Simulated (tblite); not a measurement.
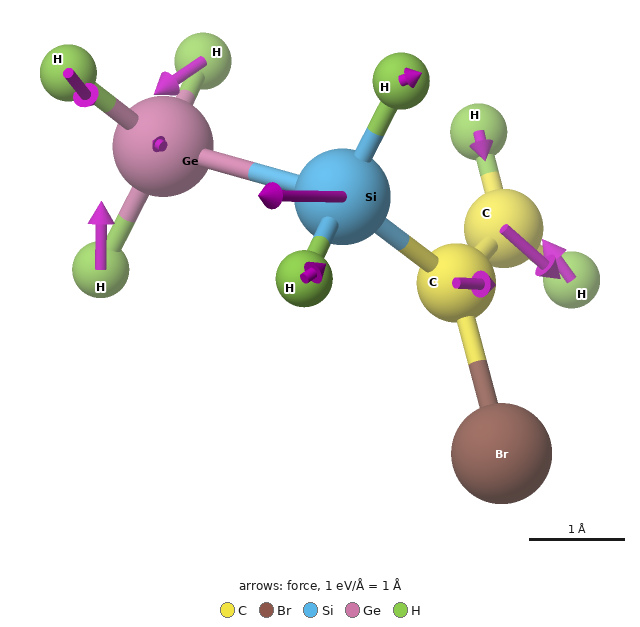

Starting geometry of C2H7BrGeSi with the computed forces as purple arrows. The picture is a ball-and-stick view, seen from a free direction.

These are results of GFN2-xTB geometry optimisation, gas phase (tblite 0.8.0), not measurements. 

What follows when this structure is relaxed?

Answer. It isn't relaxed: the largest force vector, on the Si atom, is 1.45 eV/Å. The final displacements have little in common with the starting forces (cosine between the two patterns 0.13). The Br atom moves most after the best rigid fit: 1.69 Å. Largest moves by element: Br 1.69 Å, H 1.37 Å, C 0.52 Å, Ge 0.28 Å, Si 0.21 Å. Near-neighbour distances that change, for instance: Ge–H 1.553 → 1.496 Å, C–Si 1.848 → 1.893 Å, Ge–Si 2.312 → 2.334 Å, H–Si 1.484 → 1.466 Å. Among the angles between lasting bonds that change: Si–Ge–H 108.7° → 115.8°, H–Ge–H 110.1° → 103.5°, C–C–Si 120.5° → 127.0°. Among other motions, groups turn about C–Si by about 60°. After 147 geometry steps the energy has fallen by 6.42 kcal/mol. The run took 1.5 s on 1 thread of Arm Neoverse N1, on a shared host.
